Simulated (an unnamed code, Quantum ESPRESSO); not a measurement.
# Complex bands of ZrO2, fluorite type, lattice constant set to 4.767 Å, part 3 of 3

How good a tunnel barrier is ZrO2, fluorite type, lattice constant set to 4.767 Å?

Quantum ESPRESSO 7.5; plane-wave DFT, LDA, GBRV ultrasoft pseudopotentials; cross-check by the unnamed code with PAW datasets.

So far. Step 2 (SCF with pw.x): The run needed 11 iterations to bring the estimated error under 1e-09 Ry.

## (4) Complex band structure, with nz1 = 1

Level of this step: complex band structure by pwcond; plane-wave DFT, LDA, GBRV ultrasoft pseudopotentials (Quantum ESPRESSO).

A sensitivity test on the input.

Input file cbs.w.in:

```
&inputcond
  outdir = './out'
  prefixl = 'scf'
  band_file = 'cbs.w'
  ikind = 0
  ewind = 4.0
  epsproj = 1e-05
  nz1 = 1
  energy0 = 6.9
  denergy = -0.23
/
4
  0.00000000 0.00000000 1.00000000
  0.50000000 0.00000000 1.00000000
  0.50000000 0.50000000 1.00000000
  0.25000000 0.00000000 1.00000000
40
```

On the command line:

```console
$ OMP_NUM_THREADS=1 mpirun -n 2 pwcond.x -in cbs.w.in > cbs.w.out
```

Numbers of over 12 decimals in the logs are rounded to 6 here.

Output:

```text
[banner, memory and clock lines left out]
Program PWCOND v.7.5 starts
[citation notice left out]

[...]
./out/scf.save/

[...]
negative rho (up, down):  1.323E-01 0.000E+00
     Reading collected, re-writing distributed wavefunctions

===== INPUT FILE containing the left lead =====

     GEOMETRY:

     lattice parameter (alat)  =       6.3698  a.u.
     the volume                =     365.5124 (a.u.)^3
     the cross section         =      40.5750 (a.u.)^2
     l of the unit cell        =       1.4142 (alat)
     number of atoms/cell      =            6
     number of atomic types    =            2

     crystal axes: (cart. coord. in units of alat)
               a(1) = (  1.0000  0.0000  0.0000 )
               a(2) = (  0.0000  1.0000  0.0000 )
               a(3) = (  0.0000  0.0000  1.4142 )

   Cartesian axes

     site n.     atom                  positions (alat units)
          1        Zr     tau(  1)=(  0.0000  0.0000  1.4142  )
          2        O      tau(  2)=(  0.5000  0.0000  0.3536  )
          3        O      tau(  3)=(  0.0000  0.5000  0.3536  )
          4        Zr     tau(  4)=(  0.5000  0.5000  0.7071  )
          5        O      tau(  5)=(  0.5000  0.0000  1.0607  )
          6        O      tau(  6)=(  0.0000  0.5000  1.0607  )

     nr1s                      =           25
     nr2s                      =           25
     nr3s                      =           40
     nr1sx                     =           25
     nr2sx                     =           25
     nr3sx                     =           40
     nr1                       =           30
     nr2                       =           30
     nr3                       =           45
     nr1x                      =           30
     nr2x                      =           30
     nr3x                      =           45

 _______________________________
  Radii of nonlocal spheres:

     type       ibeta     ang. mom.          radius (alat units)
       Zr         1         0                    0.3503
       Zr         2         0                    0.3503
       Zr         3         1                    0.3503
       Zr         4         1                    0.3503
       Zr         5         2                    0.3503
       Zr         6         2                    0.3503
       O          1         0                    0.1967
       O          2         0                    0.1967
       O          3         1                    0.1967
       O          4         1                    0.1967
       O          5         2                    0.1967
----- General information -----

----- Complex band structure calculation -----

     nrx                       =           25
     nry                       =           25
     nz1                       =            1

     energy0               =         6.9E+00
     denergy               =        -2.3E-01
     nenergy               =         40
     ecut2d                =         4.0E+01
     ewind                 =         4.0E+00
     epsproj               =         1.0E-05

     number of k_|| points=    4
                       cryst. coord.
        k(    1) = (   0.0000000   0.0000000), wk =   0.2500000
        k(    2) = (   0.5000000   0.0000000), wk =   0.2500000
        k(    3) = (   0.5000000   0.5000000), wk =   0.2500000
        k(    4) = (   0.2500000   0.0000000), wk =   0.2500000
----- Information about left lead -----

     nocros                   =           18
     noins                    =           70
     norb                     =          106
     norbf                    =          106
     nrz                      =           40

      iorb      type   ibeta   ang. mom.   m       position (alat)
        1        1       1        0        1   taunew(   1)=(  0.0000  0.0000  0.0000)
        2        1       2        0        1   taunew(   2)=(  0.0000  0.0000  0.0000)
[...]
106        1       6        2        5   taunew( 106)=(  0.0000  0.0000  1.4142)
 ngper, shell number =          137          22
 ngper, n2d =          137         115
---  E-Ef =    6.9000000  k =    0.0000000   0.0000000
---  ie =          1  ik =          1
 Nchannels of the left tip =            0
 Right moving states:
   k1(2pi/a)   k2(2pi/a)   E-Ef (eV)
 Left moving states:
   k1(2pi/a)   k2(2pi/a)   E-Ef (eV)

---  E-Ef =    6.6700000  k =    0.0000000   0.0000000
---  ie =          2  ik =          1
 Nchannels of the left tip =            0
 Right moving states:
   k1(2pi/a)   k2(2pi/a)   E-Ef (eV)
 Left moving states:
   k1(2pi/a)   k2(2pi/a)   E-Ef (eV)
[... further energies and points left out ...]
---  E-Ef =   -1.8400000  k =    0.2500000   0.0000000
---  ie =         39  ik =          4
 Nchannels of the left tip =            4
 Right moving states:
   k1(2pi/a)   k2(2pi/a)   E-Ef (eV)
   0.1134785   0.0000000  -1.8400000
   0.2252391   0.0000000  -1.8400000
  -0.2801546  -0.0000000  -1.8400000
  -0.3238769  -0.0000000  -1.8400000
 Left moving states:
   k1(2pi/a)   k2(2pi/a)   E-Ef (eV)
  -0.1134786   0.0000000  -1.8400000
  -0.2252391   0.0000000  -1.8400000
   0.2801546  -0.0000000  -1.8400000
   0.3238768  -0.0000000  -1.8400000

---  E-Ef =   -2.0700000  k =    0.2500000   0.0000000
---  ie =         40  ik =          4
 Nchannels of the left tip =            3
 Right moving states:
   k1(2pi/a)   k2(2pi/a)   E-Ef (eV)
   0.1747688   0.0000000  -2.0700000
  -0.3112970  -0.0000000  -2.0700000
  -0.3555027  -0.0000000  -2.0700000
 Left moving states:
   k1(2pi/a)   k2(2pi/a)   E-Ef (eV)
  -0.1747688   0.0000000  -2.0700000
   0.3112970  -0.0000000  -2.0700000
   0.3555027  -0.0000000  -2.0700000

[...]
```

The changed values were drawn from a wide range, not chosen for quality; the comparison shows what they did here together.

Beside the run it was changed from:

| quantity | this run | unchanged run | difference |
| --- | --- | --- | --- |
| peak of the smallest κ at the zone centre (Å⁻¹) | 0.254 | 0.262 | -0.0080 |
| peak of the smallest κ at (1/2, 0) (Å⁻¹) | 0.447 | 0.45 | -0.0030 |
| peak of the smallest κ at (1/2, 1/2) (Å⁻¹) | 0.521 | 0.527 | -0.0060 |

The physical values in this table move by up to 3.1 %.

## (5) The same in the unnamed code

As a check, the same structure is run in the unnamed code.

Level of this step: plane-wave DFT, LDA, unnamed-code PAW (unnamed code).

Input file input.yaml:

```yaml
crystal:
  lattice:
    - [3.3707780259, 0.0, 0.0]
    - [0.0, 3.3707780259, 0.0]
    - [0.0, 0.0, 4.767]
  atoms:
    - { symbol: Zr, position: [0.0, 0.0, 0.0] }
    - { symbol: O, position: [0.5, 0.0, 0.25] }
    - { symbol: O, position: [0.0, 0.5, 0.25] }
    - { symbol: Zr, position: [0.5, 0.5, 0.5] }
    - { symbol: O, position: [0.5, 0.0, 0.75] }
    - { symbol: O, position: [0.0, 0.5, 0.75] }
kpoints:
  mp_grid: { grid: [8, 8, 6] }
hamiltonian:
  xc: lda
scf:
  occupations: { method: fixed }
  convergence: { dr2_threshold: 1.0e-09 }
output:
  transmission:
    leads: [[0, 0]]
    kpoints: [[0, 0], [0.5, 0], [0.5, 0.5], [0.25, 0]]
    e_range: [-2.07, 6.9]
    de: 0.23
```

On the command line:

```console
$ dft run input.yaml --threads 2 --pin off --max-ram 4096MiB --backend cpu --events-out ev --progress --plain --runs-dir out
```

Output:

```text
Engine: dft, aarch64-unknown-linux-gnu
Pseudopotentials: kind: paw
Pseudopotential: Zr, paw, valence charge 12, recommended cutoff 420 eV (normal), Zr.paw
Pseudopotential: O, paw, valence charge 6, recommended cutoff 420 eV (normal), O.paw
Functional definition: SPW92
  exchange = slater_x
  correlation = pw_c
Crystal: 6 atoms, lattice volume = 54.163 Å³
Basis set: ecut = 420 eV, 1055 PW (Γ)
Bands: 30, of which v1, the nominal top of the filled ones, is band 24 counted from 1 (23 counted from 0)
Symmetry: 32 space group operations
Space group: Fm-3m (ITA 225), of the structure as read, at distance tolerance 3.8e-5 Å
k-points: 60 of 384
Non-local potential: Zr, projectors of the file, l = 0: 3, l = 1: 2, l = 2: 2, l = 3: 2
Non-local potential: O, projectors of the file, l = 0: 2, l = 1: 2, l = 2: 1
PAW form: soft (Blöchl's): semilocal exchange-correlation on the pseudo side does not see the compensation charge
PAW frozen core: Zr, regenerated for the run's functional, and the local potential with it (the file was generated under x = pbe(κ = 0.804, μ = 0.219515), c = pbe(β = 0.066725))
PAW frozen core: O, regenerated for the run's functional, and the local potential with it (the file was generated under x = pbe(κ = 0.804, μ = 0.219515), c = pbe(β = 0.066725))
PAW one-centre angular grid: Zr, 590 points (default); XC on 64 Gauss nodes
PAW one-centre angular grid: O, 110 points (default); XC on 64 Gauss nodes
Initial density: superposition of atomic densities (neutral atoms: chi_scale 0, normalization atom), corrected by the library's trained network
Initial wavefunctions: pseudopotential atomic-orbital guess
Functional: x = slater, c = lda
SCF iter   1: F=—  HF=-10385.617046 eV  |F-HF|=—  |Δ(HF+E_count)|=         —  Δρ=1.79e-2  dr2=1.36e-1  ethr=1.77e-3  ⟨swp⟩=4.3  Hψ=6755  notcnv=0  defer=159
preconditioner: auto → Resta (q_TF=auto, 2.674 Å⁻¹)  ε∞=4.6  [insulator: Δε(μ)=3.508 eV  Ē_g=17.723 eV  n_scr=20 (ndim 8)  ℏωp=33.5 eV  f_vac=0.009  ε∞_Penn≈4.6]
SCF iter   2: F=—  HF=-10385.580869 eV  |F-HF|=—  |Δ(HF+E_count)|=   3.62e-2  Δρ=4.36e-3  dr2=3.44e-3  ethr=2.84e-4  ⟨swp⟩=2.0  Hψ=3040  notcnv=0  defer=229
SCF iter   3: F=—  HF=-10385.580154 eV  |F-HF|=—  |Δ(HF+E_count)|=   7.15e-4  Δρ=2.31e-3  dr2=1.25e-3  ethr=7.17e-6  ⟨swp⟩=2.1  Hψ=2517  notcnv=0  defer=238
SCF iter   4: F=—  HF=-10385.579853 eV  |F-HF|=—  |Δ(HF+E_count)|=   3.01e-4  Δρ=1.58e-4  dr2=1.12e-5  ethr=2.60e-6  ⟨swp⟩=2.6  Hψ=2909  notcnv=0  defer=238
SCF iter   5: F=—  HF=-10385.579853 eV  |F-HF|=—  |Δ(HF+E_count)|=   1.71e-7  Δρ=3.02e-5  dr2=4.91e-7  ethr=2.33e-8  ⟨swp⟩=1.6  Hψ=2214  notcnv=0  defer=120
SCF iter   6: F=—  HF=-10385.579853 eV  |F-HF|=—  |Δ(HF+E_count)|=   8.95e-8  Δρ=5.88e-6  dr2=1.03e-8  ethr=1.02e-9  ⟨swp⟩=1.9  Hψ=2408  notcnv=0  defer=120
SCF iter   7: F=-10385.579853 eV  HF=-10385.579853 eV  |F-HF|=6.91e-11  |Δ(HF+E_count)|=   4.07e-9  Δρ=7.48e-7  dr2=1.23e-10  ethr=2.08e-12  ⟨swp⟩=9.0  Hψ=6038  notcnv=0
SCF 1 converged in 7 iterations: F = -10385.579853 eV  dr2 = 1.23e-10
  greatest PAW one-centre occupation: 0.997 electrons in one spin orbital (limit 2), on the Zr atom at site 3 (counted from 0), in its partial waves of l = 0
transmission: 12 of 48 steps passed
transmission: 24 of 48 steps passed
transmission: 36 of 48 steps passed
transmission: 48 of 48 steps passed
SCF converged after 7 iterations
Free energy (F): -10385.579853 eV
Harris-Foulkes:  -10385.579853 eV  (|F-HF|=6.91e-11)
Internal energy: -10385.579853 eV  (E = F + TS)
E sigma→0 (E₀):  -10385.579853 eV
Fermi energy:    15.286288 eV
--- Per-component energies (eV) ---
  E_band       = 28.843569
  E_kinetic    = 1412.514399
  E_local      = -1982.246837  (includes V_loc(G=0)·N_el)
  E_nonlocal   = 360.410941
  E_hartree    = 664.183756
  E_xc         = -626.969226
  E_vxc        = -775.054634  (∫ρ·V_xc dr)
  E_paw        = -6288.470076  (= ΣΔE_a)
  E_vpaw       = -315.158332  (= ΣTr[D̂ρ^β])
  E_aug_tail   = 0.010535  (compensation charges beyond the density's cutoff)
  E_ewald      = -3926.141833
  E_core_change = 1.128488  (= ΣΔE_core)
  E_smearing   = -0.000000  (= −TS)
  E_closure    = -0.000000  (closes the sum)
  Σ components = -10385.579853   (vs F -10385.579853, Δ=0.00e0)
--- Band table (eV; the first three rows and the last of 60) ---
  k-point 0: bands = [... 20 lower, 14.6669, 14.6669, 14.6669, 15.2863, 19.0217, 19.0217, 19.6648, 21.0231, ... 2 higher]
  k-point 1: bands = [... 20 lower, 13.9061, 14.6727, 14.7118, 14.7118, 19.1272, 19.4393, 19.8102, 20.8471, ... 2 higher]
  k-point 2: bands = [... 20 lower, 14.4442, 14.4442, 14.7901, 14.7901, 19.4306, 20.0713, 20.1402, 20.4090, ... 2 higher]
  k-point 59: bands = [... 20 lower, 13.6292, 13.6292, 15.0177, 15.0177, 20.5244, 20.5244, 20.8056, 20.8056, ... 2 higher]
--- Transmission ---
  basis      : 97 plane waves across, 12 finite elements along
  points     : 4, as listed
  energies   : 40 from -2.070000 to 6.900000 eV about the Fermi level, 0.230000 eV apart; the leads are filled to 1.867683 eV, and channels, transmission and decay are at 1.840000 eV
  crystal 0  : O4Zr2, at the sites [0, 0], period 4.7670 Å: whole cells are its period
    offset         : up to 0.0000 Å between an atom of the period and one for which it stands
    channels       : 0.000000e0 a spin
    conductance    : none, the energies end too early or step too widely for 300 K: set another output.transmission.e_range or a lower de, or, where they end at an eighth of basis.ecutwfc, a higher one
    slowest decay  : 0.2622 /Å at (0.0000, 0.0000)
```

Elapsed: 35 s, on 2 threads; peak memory 0.37 GiB; 44 s of CPU time.

Numbers from this step:

- free energy: -10385.5799 eV
- gap by band count: 3.735 eV
- symmetry operations: 32
- slowest decay at the grid energy nearest mid-gap: 0.2622 Å⁻¹
- peak of the smallest κ at the zone centre: 0.2622 Å⁻¹
- peak of the smallest κ at (1/2, 0): 0.4501 Å⁻¹
- peak of the smallest κ at (1/2, 1/2): 0.5275 Å⁻¹
- peak of the smallest κ at (1/4, 0): 0.3244 Å⁻¹
- valence top, on the run's zero: 15.29 eV

K across = (0, 0) in the cell's reciprocal vectors; values within 0.0025 1/Å of each other count once, columns are sorted by size at each energy, a dash where no further value was kept. The Im kz of the slowest decaying states by energy, zero at the highest filled level of the SCF mesh:

| energy (eV) | decay 1 (Å⁻¹) | decay 2 (Å⁻¹) | decay 3 (Å⁻¹) |
| --- | --- | --- | --- |
| -2.07 | 0.127 | 0.787 | 0.991 |
| -0.92 | 0.453 | 0.931 | 1.15 |
| 0.00 | 0.0116 | 0.173 | 0.407 |
| 0.92 | 0.241 | 0.571 | 0.803 |
| 2.07 | 0.261 | 0.330 | 0.658 |
| 2.99 | 0.217 | 0.364 | 0.564 |
| 3.91 | 0.357 | 0.377 | 0.676 |
| 5.06 | 0.0453 | 0.366 | 0.543 |
| 5.98 | 0.244 | 0.330 | 0.347 |

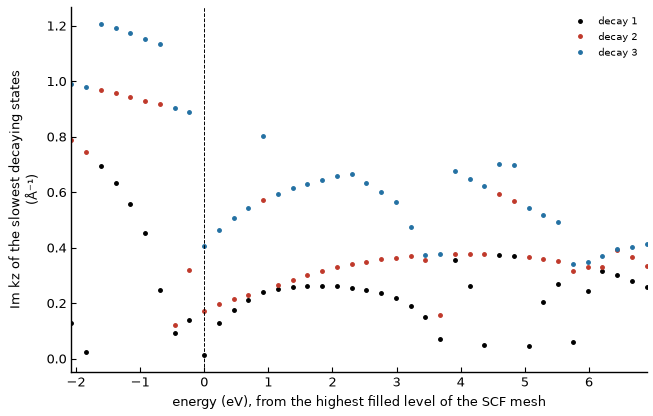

Im kz of the slowest decaying states against energy.

K across = (0, 0) in the cell's reciprocal vectors. The Re kz of states that move upwards by energy, zero at the highest filled level of the SCF mesh:

| energy (eV) | channel 1 (Å⁻¹) | channel 2 (Å⁻¹) | channel 3 (Å⁻¹) | channel 4 (Å⁻¹) |
| --- | --- | --- | --- | --- |
| -2.07 | -0.445 | -0.323 | - | - |
| -0.92 | -0.274 | -0.132 | 0.405 | 0.405 |
| 0.00 | - | - | - | - |
| 0.92 | - | - | - | - |
| 2.07 | - | - | - | - |
| 2.99 | - | - | - | - |
| 3.91 | 0.133 | 0.284 | - | - |
| 5.06 | -0.466 | - | - | - |
| 5.98 | - | - | - | - |

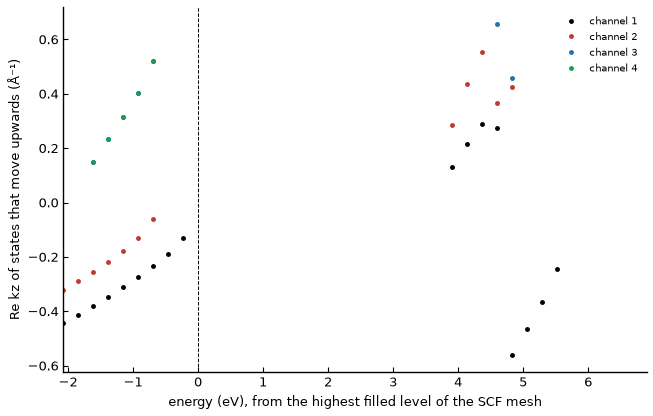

Re kz of states that move upwards against energy.

K across = (1/2, 0) in the cell's reciprocal vectors; values within 0.0025 1/Å of each other count once, columns are sorted by size at each energy, a dash where no further value was kept. The Im kz of the slowest decaying states by energy, zero at the highest filled level of the SCF mesh:

| energy (eV) | decay 1 (Å⁻¹) | decay 2 (Å⁻¹) | decay 3 (Å⁻¹) |
| --- | --- | --- | --- |
| -2.07 | 0.123 | 0.256 | 1.08 |
| -0.92 | 0.316 | 0.536 | 1.02 |
| 0.00 | 0.291 | 0.407 | 0.619 |
| 0.92 | 0.445 | 0.651 | 0.920 |
| 2.07 | 0.443 | 0.531 | 0.644 |
| 2.99 | 0.403 | 0.517 | 0.636 |
| 3.91 | 0.307 | 0.360 | 0.656 |
| 5.06 | 0.448 | 0.688 | - |
| 5.98 | 0.208 | 0.465 | 0.718 |

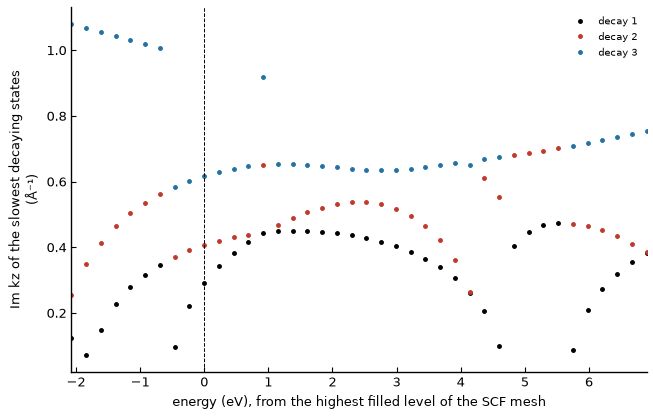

Im kz of the slowest decaying states against energy.

K across = (1/2, 1/2) in the cell's reciprocal vectors; values within 0.0025 1/Å of each other count once, columns are sorted by size at each energy, a dash where no further value was kept. Table of Im kz of the slowest decaying states by energy, zero at the highest filled level of the SCF mesh:

| energy (eV) | decay 1 (Å⁻¹) | decay 2 (Å⁻¹) | decay 3 (Å⁻¹) |
| --- | --- | --- | --- |
| -2.07 | 0.381 | 0.470 | - |
| -1.61 | 0.191 | 0.278 | 0.427 |
| -0.92 | 0.420 | 0.475 | 0.517 |
| -0.46 | 0.295 | 0.497 | 0.605 |
| 0.00 | 0.0207 | 0.513 | 0.669 |
| 0.46 | 0.485 | 0.523 | 0.718 |
| 1.15 | 0.527 | 0.664 | 0.775 |
| 1.61 | 0.523 | 0.731 | 0.805 |
| 2.07 | 0.511 | 0.777 | 0.829 |
| 2.76 | 0.475 | 0.822 | 0.858 |
| 3.22 | 0.433 | 0.840 | 0.873 |
| 3.68 | 0.364 | 0.852 | 0.886 |
| 4.37 | 0.0442 | 0.803 | 0.858 |
| 4.83 | 0.711 | 0.855 | 0.905 |
| 5.29 | 0.0658 | 0.589 | 0.846 |
| 5.75 | 0.178 | 0.832 | 0.911 |
| 6.44 | 0.514 | 0.800 | 0.860 |
| 6.90 | 0.574 | 0.769 | 0.774 |

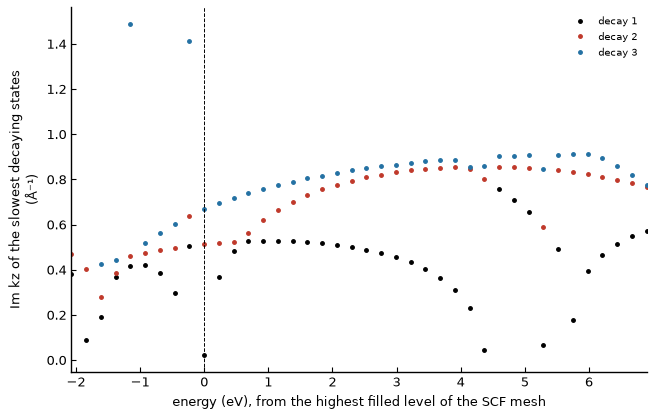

Im kz of the slowest decaying states against energy.

K across = (1/4, 0) in the cell's reciprocal vectors; values within 0.0025 1/Å of each other count once, columns are sorted by size at each energy, a dash where no further value was kept. The Im kz of the slowest decaying states by energy, zero at the highest filled level of the SCF mesh:

| energy (eV) | decay 1 (Å⁻¹) | decay 2 (Å⁻¹) | decay 3 (Å⁻¹) |
| --- | --- | --- | --- |
| -2.07 | 0.252 | 0.283 | 0.620 |
| -1.61 | 0.00757 | 0.558 | 1.48 |
| -0.92 | 0.235 | 0.415 | 0.687 |
| -0.46 | 0.347 | 0.525 | 0.733 |
| 0.00 | 0.176 | 0.191 | 0.411 |
| 0.46 | 0.239 | 0.266 | 0.452 |
| 1.15 | 0.292 | 0.334 | 0.488 |
| 1.61 | 0.313 | 0.362 | 0.499 |
| 2.07 | 0.323 | 0.382 | 0.502 |
| 2.76 | 0.319 | 0.395 | 0.489 |
| 3.22 | 0.299 | 0.393 | 0.468 |
| 3.68 | 0.254 | 0.378 | 0.430 |
| 4.37 | 0.291 | 0.306 | 0.569 |
| 4.83 | 0.522 | 0.711 | 0.759 |
| 5.29 | 0.207 | 0.546 | 0.672 |
| 5.75 | 0.313 | 0.592 | 0.614 |
| 6.44 | 0.295 | 0.339 | 0.503 |
| 6.90 | 0.315 | 0.352 | 0.439 |

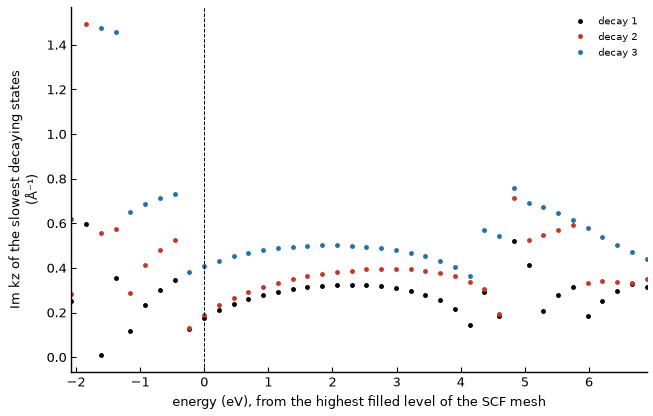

Im kz of the slowest decaying states against energy.

## (6) The arithmetic

T falls as exp(−2κd). With κ = 0.262 1/Å, 10 Å of barrier pass exp(−2 × 0.262 × 10) = 0.0053 of that channel, interfaces aside.

## (7) What came out

```yaml
gap_on_the_scf_mesh: 3.74 eV
smallest_kappa_at_mid_gap_among_the_four_k_points_at_the_zone_centre: 0.262 Å⁻¹
peak_of_the_smallest_kappa_in_the_stop_band_at_the_zone_centre: 0.262 Å⁻¹
peak_of_the_smallest_kappa_in_the_stop_band_at_1_over_2_0: 0.450 Å⁻¹
peak_of_the_smallest_kappa_in_the_stop_band_at_1_over_2_1_over_2: 0.527 Å⁻¹
peak_of_the_smallest_kappa_in_the_stop_band_at_1_over_4_0: 0.325 Å⁻¹
energy_of_the_peak_at_the_zone_centre_over_the_highest_filled_level: 1.84 eV
peak_at_the_zone_centre_by_dft: 0.262 Å⁻¹
```

**Reading.** With a gap of 3.74 eV on the mesh, the smallest κ at mid-gap among the four k points, at the zone centre is 0.262 Å⁻¹ (LDA, GBRV ultrasoft). For a barrier with the Fermi level at mid-gap the slowest state found, at the zone centre, loses a factor of ten in probability every 4.4 Å or so. Stop bands away from the zone centre are mostly wider than the gap, so their peaks can lie above the conduction bottom. At the zone centre pwcond's peak is 0.262 and the unnamed code's 0.262 1/Å, 0 % apart. The cell is the a/√2 one, turned by 45°, with two primitive cells, so X along [001] folds onto kz = 0. A semilocal gap is too small, often by a third to a half and by more in narrow-gap crystals, so real barriers decay faster. Spin-orbit coupling is left out; depending on the atoms that carry the levels of interest, it can split and shift them by tens to hundreds of meV.

[Logs are printed without paths, hosts, clocks, repeated set-up lines and the standing remarks that a program may print on its own settings, such as how far it seeks lower states.]

[Hosts, paths, dates, database ids (printed as entryN), source tags and the programs' standing remarks are cut or masked in the printed files.]

[Maps of the electrostatic potential energy from the unnamed code leave out the sawtooth potential of an applied field or a dipole correction, so their vacuum need not be flat; planar profiles and work functions include it.]
